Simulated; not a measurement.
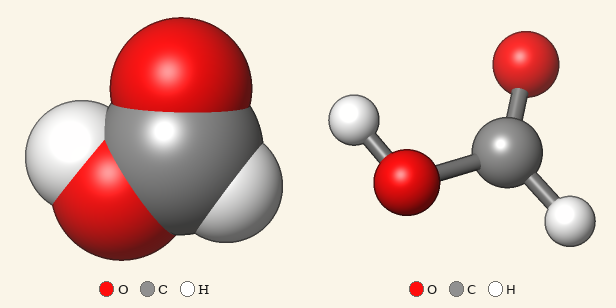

The picture comes from a calculation with the program.

Two views of one molecule.

Count the atoms of each element.

Answer. CH₂O₂, 5 atoms: 1 carbon, 2 hydrogen and 2 oxygen.

How many bonds of each kind are drawn?

Answer. 2 C–O, 1 O–H, 1 C–H. Sticks follow a distance rule.

Which point group does it belong to?

Answer. Cs.

How many sets of symmetry-equivalent atoms are there?

Answer. 5: 1 O, 1 C, 1 O, 1 H, 1 H.

The PBE0-D4/def2-TZVP relaxation behind this (5 atoms in its input) took 3.7 s of wall time on 4 threads of Intel Xeon Platinum 8488C. The host was shared with other jobs. The program was a development build.
